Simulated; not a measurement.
# Sr3C: structure types compared

2 trial structures of Sr3C are relaxed, then compared.

Method: DFT PBE, scalar-relativistic, plane waves, PAW.

3 further runs of the same task are left out: 3 set aside as unsound or not needed.

### 1 The structure to begin with

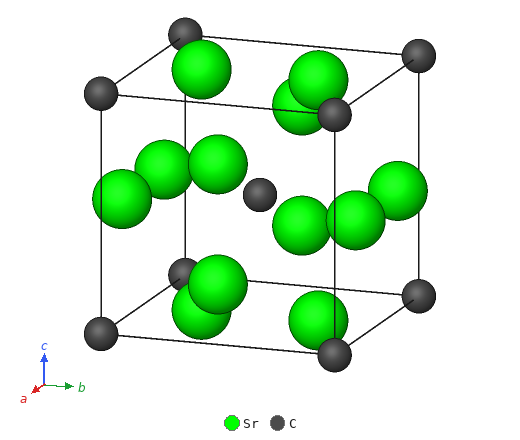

Start, viewed slightly off an axis; strontium green, carbon dark grey. Atoms on the faces are drawn again on the opposite ones.

Coordinates:

```
CELL_PARAMETERS angstrom
6.02140 0.00000 0.00000
0.00000 6.02140 0.00000
0.00000 0.00000 6.02140
ATOMIC_POSITIONS crystal
Sr 0.00000 0.50000 0.25000
Sr 0.00000 0.50000 0.75000
Sr 0.25000 0.00000 0.50000
Sr 0.75000 0.00000 0.50000
Sr 0.50000 0.75000 0.00000
Sr 0.50000 0.25000 0.00000
C 0.00000 0.00000 0.00000
C 0.50000 0.50000 0.50000
```

This is candidate A: A15 type (Pm-3n, No. 223).

### 2 Probe: one point at the start (candidate A)

Contents of input.yaml:

```yaml
crystal:
  lattice:
    - [6.0214035809, 0.0, 0.0]
    - [0.0, 6.0214035809, 0.0]
    - [0.0, 0.0, 6.0214035809]
  atoms:
    - { symbol: Sr, position: [0.0, 0.5, 0.25] }
    - { symbol: Sr, position: [0.0, 0.5, 0.75] }
    - { symbol: Sr, position: [0.25, 0.0, 0.5] }
    - { symbol: Sr, position: [0.75, 0.0, 0.5] }
    - { symbol: Sr, position: [0.5, 0.75, 0.0] }
    - { symbol: Sr, position: [0.5, 0.25, 0.0] }
    - { symbol: C, position: [0.0, 0.0, 0.0] }
    - { symbol: C, position: [0.5, 0.5, 0.5] }
basis:
  ecutwfc: 420
kpoints:
  mp_grid: { grid: [4, 4, 4] }
hamiltonian:
  xc: pbe
scf:
  occupations: { method: gaussian, width: 0.1 }
  lower_state_search: "off"
output:
  forces: true
  stress: true
  eigenvalues: true
```

Started as:

```
$ dft run input.yaml --threads 1 --pin off --max-ram 2560MiB --backend cpu --events-out ev --progress --plain --runs-dir out
```

The program printed, cut to the lines that bear on the results:

```text
Warning: RAYON_NUM_THREADS=1 ignored (pool sized by the plan → 1); use --threads N
[...]
Pseudopotentials: kind: paw
Pseudopotential: Sr, paw, valence charge 10, recommended cutoff 420 eV (normal), Sr.paw
Pseudopotential: C, paw, valence charge 4, recommended cutoff 420 eV (normal), C.paw
Functional definition: PBE
[...]
Crystal: 8 atoms, lattice volume = 218.320 Å³
Basis set: ecut = 420 eV, 4337 PW (Γ), exchange–correlation on 90×90×90 points (8 copies of the dense FFT grid, shifted against one another)
Bands: 42, of which v1, the nominal top of the filled ones, is band 34 counted from 1 (33 counted from 0)
Symmetry: 48 space group operations
Space group: Pm-3n (ITA 223), of the structure as read, at distance tolerance 6.0e-5 Å
[...]
Entropy (-TS):   -0.066532 eV (-8.316 meV/atom)
Fermi energy:    8.989594 eV
[...]
--- Forces (eV/Å), atoms counted from 1 ---
  atom   1  Sr     0.00000000     0.00000000    -0.00000000
  atom   2  Sr     0.00000000     0.00000000     0.00000000
  atom   3  Sr    -0.00000000     0.00000000     0.00000000
  atom   4  Sr    -0.00000000    -0.00000000     0.00000000
  atom   5  Sr    -0.00000000     0.00000000     0.00000000
  atom   6  Sr     0.00000000    -0.00000000     0.00000000
  atom   7  C      0.00000000     0.00000000     0.00000000
  atom   8  C      0.00000000    -0.00000000     0.00000000
[...]
--- Stress (GPa, compression-positive) ---
        2.346301       0.000000       0.000000
        0.000000       2.346301       0.000000
        0.000000       0.000000       2.346301
  P = ⅓ Tr σ = 2.3463 GPa (23.463 kbar)
--- Band table (eV; the first three rows and the last of 10) ---
[...]
```

Wall time 4.7 s (1 thread of Intel Xeon Platinum 8488C (Sapphire Rapids), shared host); peak memory 0.47 GiB.

Read-out: pressure 2.3 GPa, largest force 0.00 eV/Å, gap on this mesh none (metal). The gap decides the next run's mesh: 6×6×6 points.

### 3 Full relaxation (candidate A)

input.yaml: that of step 2 with these lines changed.

```diff
@@ -17,3 +17,3 @@
 kpoints:
-  mp_grid: { grid: [4, 4, 4] }
+  mp_grid: { grid: [6, 6, 6] }
 hamiltonian:
@@ -22,3 +22,2 @@
   occupations: { method: gaussian, width: 0.1 }
-  lower_state_search: "off"
 output:
@@ -27 +26,6 @@
   eigenvalues: true
+relax:
+  adjacent_minimum: "off"
+  f_tol: 0.01
+  max_steps: 80
+  cell: { stress_tol: 0.05 }
```

Started as:

```
$ dft run input.yaml --threads 1 --pin off --max-ram 2560MiB --backend cpu --events-out ev --progress --plain --runs-dir out
```

The program printed:

```text
Warning: RAYON_NUM_THREADS=1 ignored (pool sized by the plan → 1); use --threads N
Engine: dft, x86_64-unknown-linux-gnu
[... 4 set-up lines as earlier in the session ...]
  parameter kappa = 0.804
  parameter beta = 0.06672455060314922
  exchange = pbe_x(kappa = kappa, mu = beta*pi^2/3)
  correlation = pbe_c(beta = beta)
Crystal: 8 atoms, lattice volume = 218.320 Å³
Basis set: ecut = 420 eV, 4337 PW (Γ), exchange–correlation on 90×90×90 points (8 copies of the dense FFT grid, shifted against one another)
Bands: 42, of which v1, the nominal top of the filled ones, is band 34 counted from 1 (33 counted from 0)
[... 2 set-up lines as earlier in the session ...]
k-points: 20 of 216
Non-local potential: Sr, projectors of the file, l = 0: 3, l = 1: 2, l = 2: 2
Non-local potential: C, projectors of the file, l = 0: 2, l = 1: 2, l = 2: 1
PAW form: soft (Blöchl's): semilocal exchange-correlation on the pseudo side does not see the compensation charge
PAW one-centre angular grid: Sr, 110 points (default); XC on 64 Gauss nodes
PAW one-centre angular grid: C, 110 points (default); XC on 64 Gauss nodes
Initial density: superposition of atomic densities (neutral atoms: chi_scale 0, normalization atom), corrected by the library's trained network
Initial wavefunctions: pseudopotential atomic-orbital guess
Functional: x = pbe(κ = 0.804, μ = 0.2195149727645171), c = pbe(β = 0.06672455060314922)
SCF iter   1: F=—  HF=-21756.402749 eV  |F-HF|=—  |Δ(HF+E_count)|=         —  Δρ=6.86e-3  dr2=3.11e-1  ethr=1.77e-3  ⟨swp⟩=12.3  Hψ=5871  notcnv=0
preconditioner: auto → Kerker (q_TF=auto, 2.246 Å⁻¹)  [metal: Δε(μ)=0.031 eV  Ē_g=3.568 eV  σ=0.100 eV  W_gap=0.17  n_scr=32 (ndim 8)  ℏωp=11.2 eV  f_vac=0.000  D(μ)=9.31/eV (n_scr^D=80)]
SCF iter   2: F=—  HF=-21756.368188 eV  |F-HF|=—  |Δ(HF+E_count)|=   3.46e-2  Δρ=3.62e-3  dr2=3.42e-2  ethr=4.57e-4  ⟨swp⟩=2.2  Hψ=1156  notcnv=0  defer=2
SCF iter   3: F=—  HF=-21756.364608 eV  |F-HF|=—  |Δ(HF+E_count)|=   3.58e-3  Δρ=1.91e-3  dr2=1.72e-2  ethr=5.02e-5  ⟨swp⟩=2.0  Hψ=981  notcnv=0  defer=2
SCF iter   4: F=—  HF=-21756.361465 eV  |F-HF|=—  |Δ(HF+E_count)|=   3.14e-3  Δρ=2.98e-4  dr2=2.11e-4  ethr=2.54e-5  ⟨swp⟩=2.0  Hψ=992  notcnv=0  defer=2
SCF iter   5: F=—  HF=-21756.361540 eV  |F-HF|=—  |Δ(HF+E_count)|=   7.55e-5  Δρ=7.32e-5  dr2=2.18e-5  ethr=3.11e-7  ⟨swp⟩=2.9  Hψ=1516  notcnv=0  defer=2
SCF iter   6: F=—  HF=-21756.361415 eV  |F-HF|=—  |Δ(HF+E_count)|=   1.26e-4  Δρ=1.32e-5  dr2=7.49e-7  ethr=3.20e-8  ⟨swp⟩=2.0  Hψ=1001  notcnv=0  defer=2
SCF iter   7: F=-21756.361415 eV  HF=-21756.361415 eV  |F-HF|=7.86e-10  |Δ(HF+E_count)|=   5.14e-8  Δρ=3.02e-6  dr2=3.52e-8  ethr=1.47e-10  ⟨swp⟩=12.2  Hψ=4395  notcnv=0
SCF 1 converged in 7 iterations: F = -21756.361415 eV  dr2 = 3.52e-8
relax step   1: F+E_penalty+E_count = -21756.36141459 eV  Δ(F+E_penalty+E_count) = +0.000e0 eV  max|allowed force component| = 5.031e-17 eV/Å  Δτ_max = 0.0000 Å  P = +2.509 GPa  Ω = 218.320 Å³  (7 SCF iters, dr2 threshold 1.00e-7 eV, accepted)
Crystal: 8 atoms, lattice volume = 239.462 Å³
Basis set: ecut = 420 eV, 4697 PW (Γ), exchange–correlation on 90×90×90 points (8 copies of the dense FFT grid, shifted against one another)
Initial density: handed on by an earlier stage of this run
Initial wavefunctions: those handed on with the density
iter 1 solved again at ethr=5.43e-5 eV; its pass at ethr=3.10e-3 eV (dr2=3.69e-2 eV) is discarded
SCF iter   1: F=—  HF=-21756.557208 eV  |F-HF|=—  |Δ(HF+E_count)|=         —  Δρ=3.43e-3  dr2=3.84e-2  ethr=5.43e-5  ⟨swp⟩=1.6  Hψ=4176  notcnv=0
preconditioner: auto → Kerker (q_TF=auto, 2.212 Å⁻¹)  [metal: Δε(μ)=0.009 eV  Ē_g=3.554 eV  σ=0.100 eV  W_gap=0.05  n_scr=32 (ndim 8)  ℏωp=10.7 eV  f_vac=0.000  D(μ)=10.70/eV (n_scr^D=80)]
SCF iter   2: F=—  HF=-21756.553679 eV  |F-HF|=—  |Δ(HF+E_count)|=   3.53e-3  Δρ=1.76e-3  dr2=7.83e-3  ethr=5.43e-5  ⟨swp⟩=2.0  Hψ=930  notcnv=0
SCF iter   3: F=—  HF=-21756.553653 eV  |F-HF|=—  |Δ(HF+E_count)|=   2.59e-5  Δρ=5.05e-4  dr2=9.99e-4  ethr=1.15e-5  ⟨swp⟩=2.8  Hψ=1494  notcnv=0
SCF iter   4: F=—  HF=-21756.553831 eV  |F-HF|=—  |Δ(HF+E_count)|=   1.77e-4  Δρ=1.75e-4  dr2=1.30e-4  ethr=1.47e-6  ⟨swp⟩=2.5  Hψ=1352  notcnv=0
SCF iter   5: F=—  HF=-21756.553720 eV  |F-HF|=—  |Δ(HF+E_count)|=   1.11e-4  Δρ=3.82e-5  dr2=3.19e-6  ethr=1.91e-7  ⟨swp⟩=2.8  Hψ=1465  notcnv=0
SCF iter   6: F=-21756.553721 eV  HF=-21756.553721 eV  |F-HF|=3.61e-8  |Δ(HF+E_count)|=   1.21e-6  Δρ=5.23e-6  dr2=4.79e-8  ethr=1.18e-9  ⟨swp⟩=9.1  Hψ=4129  notcnv=0
SCF 2 converged in 6 iterations: F = -21756.553721 eV  dr2 = 4.79e-8
relax step   2: F+E_penalty+E_count = -21756.55372083 eV  Δ(F+E_penalty+E_count) = -1.923e-1 eV  max|allowed force component| = 1.255e-16 eV/Å  Δτ_max = 0.0000 Å  P = +0.627 GPa  Ω = 239.462 Å³  energy of the carried Pulay correction = -5.321e-3 eV  (6 SCF iters, dr2 threshold 8.00e-7 eV, accepted)
Crystal: 8 atoms, lattice volume = 247.436 Å³
Basis set: ecut = 420 eV, 4945 PW (Γ), exchange–correlation on 90×90×90 points (8 copies of the dense FFT grid, shifted against one another)
iter 1 solved again at ethr=1.07e-5 eV; its pass at ethr=3.10e-3 eV (dr2=7.24e-3 eV) is discarded
SCF iter   1: F=—  HF=-21756.570076 eV  |F-HF|=—  |Δ(HF+E_count)|=         —  Δρ=1.26e-3  dr2=6.44e-3  ethr=1.07e-5  ⟨swp⟩=2.0  Hψ=4091  notcnv=0
preconditioner: auto → Kerker (q_TF=auto, 2.200 Å⁻¹)  [metal: Δε(μ)=0.021 eV  Ē_g=3.479 eV  σ=0.100 eV  W_gap=0.12  n_scr=32 (ndim 8)  ℏωp=10.6 eV  f_vac=0.000  D(μ)=11.18/eV (n_scr^D=92)]
SCF iter   2: F=—  HF=-21756.569494 eV  |F-HF|=—  |Δ(HF+E_count)|=   5.82e-4  Δρ=5.66e-4  dr2=8.89e-4  ethr=9.47e-6  ⟨swp⟩=2.0  Hψ=947  notcnv=0
SCF iter   3: F=—  HF=-21756.569526 eV  |F-HF|=—  |Δ(HF+E_count)|=   3.18e-5  Δρ=2.03e-4  dr2=1.56e-4  ethr=1.31e-6  ⟨swp⟩=2.4  Hψ=1411  notcnv=0
SCF iter   4: F=—  HF=-21756.569418 eV  |F-HF|=—  |Δ(HF+E_count)|=   1.08e-4  Δρ=5.64e-5  dr2=1.40e-5  ethr=2.29e-7  ⟨swp⟩=2.5  Hψ=1232  notcnv=0
iter 5 did not close the SCF: its close was put off for the readings that it lacked (scf_convergence_deferred on its scf_iter line)
SCF iter   5: F=-21756.569420 eV  HF=-21756.569420 eV  |F-HF|=8.61e-8  |Δ(HF+E_count)|=   2.31e-6  Δρ=1.07e-5  dr2=2.49e-7  ethr=2.06e-8  ⟨swp⟩=3.0  Hψ=1527  notcnv=0
SCF iter   6: F=-21756.569420 eV  HF=-21756.569420 eV  |F-HF|=5.12e-9  |Δ(HF+E_count)|=   1.42e-7  Δρ=1.68e-6  dr2=5.94e-9  ethr=3.67e-10  ⟨swp⟩=4.5  Hψ=3838  notcnv=0
SCF 3 converged in 6 iterations: F = -21756.569420 eV  dr2 = 5.94e-9
relax step   3: F+E_penalty+E_count = -21756.56942014 eV  Δ(F+E_penalty+E_count) = -1.570e-2 eV  max|allowed force component| = 8.211e-17 eV/Å  Δτ_max = 0.0000 Å  P = +0.092 GPa  Ω = 247.436 Å³  energy of the carried Pulay correction = -7.202e-3 eV  (6 SCF iters, dr2 threshold 8.00e-7 eV, accepted)
[... 11 lines left out ...]
relax step   4: F+E_penalty+E_count = -21756.56951728 eV  Δ(F+E_penalty+E_count) = -9.714e-5 eV  max|allowed force component| = 8.038e-17 eV/Å  Δτ_max = 0.0000 Å  P = +0.004 GPa  Ω = 248.864 Å³  energy of the carried Pulay correction = -7.533e-3 eV  (6 SCF iters, dr2 threshold 2.12e-8 eV, accepted)
[... 10 lines left out ...]
relax step   5: F+E_penalty+E_count = -21756.58284767 eV  Δ(F+E_penalty+E_count) = -1.333e-2 eV  max|allowed force component| = 9.830e-17 eV/Å  Δτ_max = 0.0000 Å  P = +0.070 GPa  Ω = 248.864 Å³  stress off target by 7.04e-2 GPa  SCF on the basis re-selected at this cell (its energy is not comparable with the rows above)  (6 SCF iters)
[... 12 lines left out ...]
relax step   6: F+E_penalty+E_count = -21756.58284073 eV  Δ(F+E_penalty+E_count) = +6.947e-6 eV  max|allowed force component| = 1.891e-16 eV/Å  Δτ_max = 0.0000 Å  P = +0.006 GPa  Ω = 249.974 Å³  energy of the carried Pulay correction = -2.705e-4 eV  (6 SCF iters, dr2 threshold 1.24e-8 eV, accepted)
iter 1 solved again at ethr=8.11e-8 eV; its pass at ethr=3.10e-3 eV (dr2=5.52e-5 eV) is discarded
SCF iter   1: F=—  HF=-21756.583300 eV  |F-HF|=—  |Δ(HF+E_count)|=         —  Δρ=8.04e-6  dr2=6.03e-8  ethr=8.11e-8  ⟨swp⟩=4.5  Hψ=8232  notcnv=0
preconditioner: auto → Kerker (q_TF=auto, 2.196 Å⁻¹)  [metal: Δε(μ)=0.026 eV  Ē_g=3.454 eV  σ=0.100 eV  W_gap=0.15  n_scr=32 (ndim 8)  ℏωp=10.5 eV  f_vac=0.000  D(μ)=11.41/eV (n_scr^D=92)]
SCF iter   2: F=—  HF=-21756.583171 eV  |F-HF|=—  |Δ(HF+E_count)|=   1.28e-4  Δρ=3.99e-6  dr2=5.18e-9  ethr=8.86e-11  ⟨swp⟩=3.1  Hψ=1697  notcnv=0
SCF iter   3: F=—  HF=-21756.583171 eV  |F-HF|=—  |Δ(HF+E_count)|=   3.67e-8  Δρ=1.56e-6  dr2=9.89e-10  ethr=7.61e-12  ⟨swp⟩=2.0  Hψ=1038  notcnv=0
iter 4 did not close the SCF: its close was put off for the readings that it lacked (scf_convergence_deferred on its scf_iter line)
SCF iter   4: F=-21756.583171 eV  HF=-21756.583171 eV  |F-HF|=8.73e-11  |Δ(HF+E_count)|=   6.28e-9  Δρ=1.83e-7  dr2=2.15e-11  ethr=1.45e-12  ⟨swp⟩=2.0  Hψ=1039  notcnv=0
iter 5 did not close the SCF: its close was put off for the readings that it lacked (scf_convergence_deferred on its scf_iter line)
SCF iter   5: F=-21756.583171 eV  HF=-21756.583171 eV  |F-HF|=1.82e-11  |Δ(HF+E_count)|=  9.09e-11  Δρ=1.67e-8  dr2=1.51e-12  ethr=1.00e-12  ⟨swp⟩=1.0  Hψ=840  notcnv=0
iter 6 did not close the SCF: its close was put off for the readings that it lacked (scf_convergence_deferred on its scf_iter line)
SCF iter   6: F=-21756.583171 eV  HF=-21756.583171 eV  |F-HF|=3.64e-12  |Δ(HF+E_count)|=  7.28e-12  Δρ=5.88e-9  dr2=1.05e-13  ethr=1.00e-12  ⟨swp⟩=1.0  Hψ=840  notcnv=0
iter 7 did not close the SCF: its close was put off for the readings that it lacked (scf_convergence_deferred on its scf_iter line)
SCF iter   7: F=-21756.583171 eV  HF=-21756.583171 eV  |F-HF|=0.00e0  |Δ(HF+E_count)|=  3.64e-12  Δρ=1.50e-9  dr2=1.18e-14  ethr=1.00e-12  ⟨swp⟩=1.0  Hψ=840  notcnv=0
SCF iter   8: F=-21756.583171 eV  HF=-21756.583171 eV  |F-HF|=3.64e-12  |Δ(HF+E_count)|=    0.00e0  Δρ=3.59e-10  dr2=4.04e-16  ethr=1.00e-12  ⟨swp⟩=3.2  Hψ=2227  notcnv=0
SCF 7 converged in 8 iterations: F = -21756.583171 eV  dr2 = 4.04e-16
relax step   7: F+E_penalty+E_count = -21756.58317107 eV  Δ(F+E_penalty+E_count) = -3.303e-4 eV  max|allowed force component| = 1.764e-16 eV/Å  Δτ_max = 0.0000 Å  P = +0.007 GPa  Ω = 249.974 Å³  stress off target by 6.59e-3 GPa  SCF on the basis re-selected at this cell (its energy is not comparable with the rows above)  (8 SCF iters)
basis re-selected at this cell: Δ(F+E_penalty+E_count) = -3.303e-4 eV, ΔP = +0.001 GPa vs the last step (what re-selecting the basis moved, of the pressure what is left beyond the Pulay correction that the steps carried, after the strain that the cell walked since its last selection, with what the two solves' SCF thresholds leave and, on support functions, any second-order correction that the steps lacked; it is no measure of the basis error at this ecutwfc). This SCF's stress stands 6.59e-3 GPa from its target on what of the cell is left free (relax.cell.stress_tol is 5.00e-2 GPa) and its largest allowed force component is 1.76e-16 eV/Å (relax.f_tol is 1.00e-2 eV/Å): within both
SCF converged after 8 iterations
Free energy (F): -21756.583171 eV
Harris-Foulkes:  -21756.583171 eV  (|F-HF|=3.64e-12)
Internal energy: -21756.526111 eV  (E = F + TS)
E sigma→0 (E₀):  -21756.554641 eV
Entropy (-TS):   -0.057060 eV (-7.132 meV/atom)
Fermi energy:    7.570788 eV
--- Per-component energies (eV) ---
  E_band       = -625.189858
  E_kinetic    = 1620.650000
  E_local      = -4151.426106  (includes V_loc(G=0)·N_el)
  E_nonlocal   = 1267.568186
  E_hartree    = 983.917062
  E_xc         = -1125.704171
  E_vxc        = -1077.902090  (∫ρ·V_xc dr)
  E_paw        = -16362.953849  (= ΣΔE_a)
  E_vpaw       = -251.913969  (= ΣTr[D̂ρ^β])
  E_aug_tail   = -0.000002  (compensation charges beyond the density's cutoff)
  E_ewald      = -3988.577232
  E_smearing   = -0.057060  (= −TS)
  E_closure    = -0.000000  (closes the sum)
  Σ components = -21756.583171   (vs F -21756.583171, Δ=0.00e0)
--- Forces (eV/Å), atoms counted from 1 ---
  atom   1  Sr     0.00000000    -0.00000000     0.00000000
  atom   2  Sr    -0.00000000     0.00000000    -0.00000000
  atom   3  Sr    -0.00000000     0.00000000    -0.00000000
  atom   4  Sr     0.00000000    -0.00000000     0.00000000
  atom   5  Sr     0.00000000    -0.00000000     0.00000000
  atom   6  Sr    -0.00000000     0.00000000    -0.00000000
  atom   7  C     -0.00000000     0.00000000     0.00000000
  atom   8  C      0.00000000     0.00000000    -0.00000000
  max |Σ_I F_I| component: 2.31e-17 eV/Å
--- Stress (GPa, compression-positive) ---
        0.006591      -0.000000       0.000000
       -0.000000       0.006591       0.000000
        0.000000       0.000000       0.006591
  P = ⅓ Tr σ = 0.0066 GPa (0.066 kbar)
--- Band table (eV; the first three rows and the last of 20) ---
  k-point 0: bands = ["-28.6791", "-28.6242", "-28.6242", "-28.4645", "-28.4645", "-28.4645", "-11.5296", "-11.5296", "-11.3804", "-10.8318", "-10.8318", "-10.8318", "-10.4974", "-10.4974", "-10.4974", "-10.4710", "-10.4710", "-10.4710", "-10.3942", "-10.3942", "-10.3942", "-10.0243", "-10.0243", "-10.0243", "-0.7384", "-0.5349", "5.4040", "6.1983", "6.1983", "6.1983", "6.4804", "6.4804", "6.4804", "7.0112", "7.0112", "7.4829", "7.4829", "7.4829", "8.6924", "8.8835", "9.1969", "9.1969"]
  k-point 1: bands = ["-28.6732", "-28.6270", "-28.6161", "-28.4765", "-28.4645", "-28.4645", "-11.5257", "-11.4894", "-11.3438", "-10.8291", "-10.8291", "-10.8043", "-10.5244", "-10.5244", "-10.4938", "-10.4906", "-10.4386", "-10.4386", "-10.4025", "-10.4025", "-10.4012", "-10.1334", "-10.0247", "-10.0247", "-0.7098", "-0.5372", "5.2465", "6.0148", "6.2228", "6.2228", "6.5079", "6.5079", "6.6869", "6.9681", "7.3520", "7.5215", "7.5215", "7.7275", "8.7604", "8.9226", "9.1123", "9.1123"]
  k-point 2: bands = ["-28.6600", "-28.6348", "-28.5906", "-28.5086", "-28.4645", "-28.4645", "-11.5140", "-11.4776", "-11.1352", "-10.8242", "-10.8242", "-10.7329", "-10.5577", "-10.5441", "-10.5441", "-10.4719", "-10.4246", "-10.4246", "-10.4203", "-10.4197", "-10.4018", "-10.4018", "-10.0255", "-10.0255", "-0.6446", "-0.5493", "5.0904", "5.5585", "6.2555", "6.2555", "6.5903", "6.5903", "7.2079", "7.2691", "7.6074", "7.6074", "7.8614", "7.9636", "8.9223", "8.9223", "9.0048", "9.0197"]
  k-point 19: bands = ["-28.5548", "-28.5548", "-28.5548", "-28.5548", "-28.5548", "-28.5548", "-10.8381", "-10.8381", "-10.8381", "-10.8381", "-10.8381", "-10.8381", "-10.7588", "-10.7588", "-10.5126", "-10.5126", "-10.5126", "-10.5126", "-10.5126", "-10.5126", "-10.4409", "-10.4409", "-10.4409", "-10.4409", "-0.5014", "-0.5014", "6.0030", "6.0030", "6.0030", "6.0030", "6.0030", "6.0030", "7.9500", "7.9500", "7.9500", "7.9500", "7.9500", "7.9500", "9.6916", "9.6916", "9.6916", "9.6916"]
--- Relaxed structure (5 steps of the walk, 5 accepted, 2 SCFs on fresh bases) ---
  F+E_penalty+E_count = -21756.58317107 eV   max|allowed force component| = 1.764e-16 eV/Å   (the final SCF, on the basis selected at the relaxed cell)
  cell:  # Å, volume = 249.9745 Å³
    - [6.299390762522683, 2.062349982114665e-33, 2.246918268451774e-34]
    - [-7.944461020597346e-34, 6.299390762522683, 2.5679065925163143e-34]
    - [1.893831111980782e-33, 2.5679065925163143e-34, 6.299390762522683]
  atoms:
    - { symbol: Sr, position: [-2.35210656099395e-34, 0.49999999999999994, 0.24999999999999997] }
    - { symbol: Sr, position: [-1.8989894898839652e-34, 0.49999999999999994, 0.75] }
    - { symbol: Sr, position: [0.24999999999999997, 2.0360725008559746e-34, 0.49999999999999994] }
    - { symbol: Sr, position: [0.75, -6.493190014155507e-34, 0.49999999999999994] }
    - { symbol: Sr, position: [0.49999999999999994, 0.75, -2.3863610454597552e-34] }
    - { symbol: Sr, position: [0.49999999999999994, 0.24999999999999997, 2.737859949886986e-34] }
    - { symbol: C, position: [2.0283027716667325e-34, 1.449685702948935e-34, 3.323413812001544e-35] }
    - { symbol: C, position: [0.49999999999999994, 0.49999999999999994, 0.49999999999999994] }
```

Run time: 90 s. Hardware: 1 thread of Intel Xeon Platinum 8488C (Sapphire Rapids), shared host; peak memory 0.56 GiB.

Step by step:

```
step  energy from step 1 (eV/cell)  largest force component (eV/Å)  pressure (GPa)  volume (Å³)
   1                        0.0000                          0.0000            2.51       218.32
   2                       -0.1923                          0.0000            0.63       239.46
   3                       -0.2080                          0.0000            0.09       247.44
   4                       -0.2081                          0.0000            0.00       248.86
   5                       -0.2214                          0.0000            0.07       248.86
   6                       -0.2214                          0.0000            0.01       249.97
   7                       -0.2218                          0.0000            0.01       249.97
```

Step 1 is the start. Steps 5, 7 each repeat the geometry before them on a plane-wave basis chosen anew, so the energy can jump there without any move.

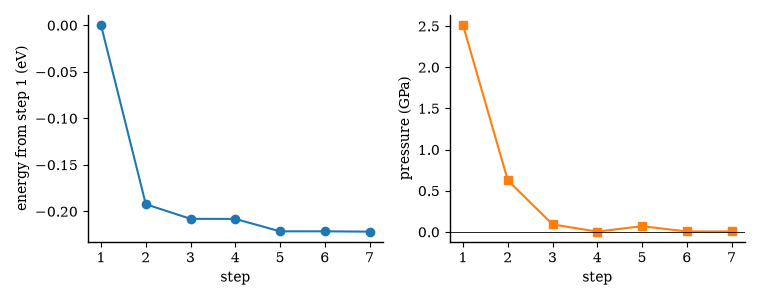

Energy and pressure along the relaxation.

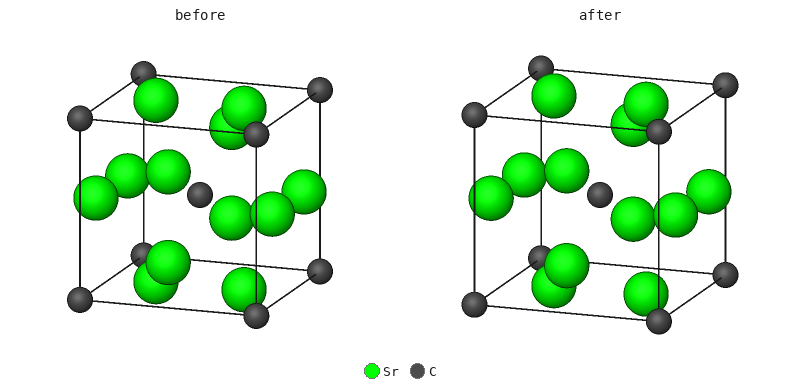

Before and after, at one scale.

|  | before | after | change |
| --- | --- | --- | --- |
| a (Å) | 6.021 | 6.299 | +4.6 % |
| b (Å) | 6.021 | 6.299 | +4.6 % |
| c (Å) | 6.021 | 6.299 | +4.6 % |
| volume (Å³/atom) | 27.29 | 31.25 | +14.5 % |
| shortest distance (Å) | 3.011 | 3.150 | +4.6 % |
| space group (0.01 Å) | Pm-3n | Pm-3n | same |

Forces and stress were held to the start's 48 operations: a distortion of lower symmetry was not tested.

[end of part 1 of 4]
